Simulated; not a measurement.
# How the atoms sit in Ti₂CN

Ti₂CN (space group P4/nmm, No. 129); a = 2.978 Å and c = 8.451 Å. This is the relaxed structure, by LDA.

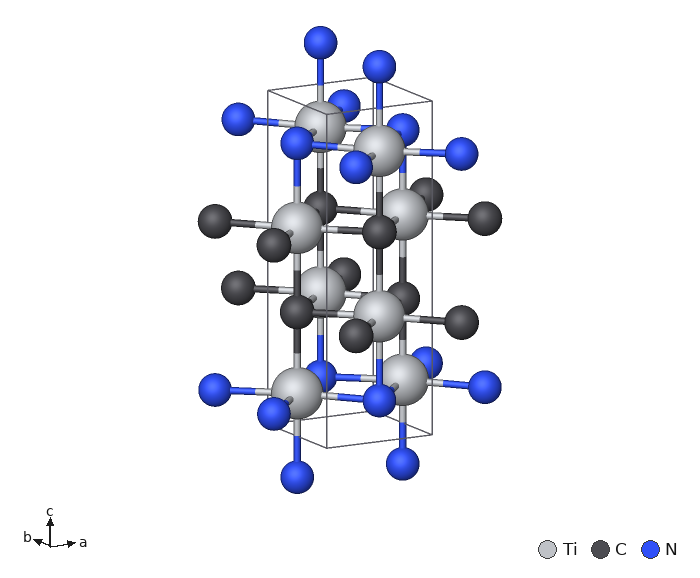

Thin lines mark the conventional cell. Atoms beyond the cell are drawn where they complete the neighbours of those inside.

Of the 4 Ti atoms in the cell, 2 have five N and one C neighbours, 2.06–2.13 Å away, at the corners of an octahedron. The other 2 have five C and one N neighbours, 2.11–2.14 Å away, at the corners of an octahedron. Each C is bound to six Ti. Each N is bound to six Ti. Taken together, the bonds run through the whole crystal in three dimensions.

The conventional cell holds 2 formula units in 75.0 Å³, which makes a density of 5.39 g/cm³. The structure was constructed for the calculation and doesn't come from an experiment.

The run (cell relaxation, LDA, Ti2CN, 8 atoms, k-mesh 12×12×4, cutoff 420 eV) took 12 s on 8 threads of Arm Neoverse V2, shared host.
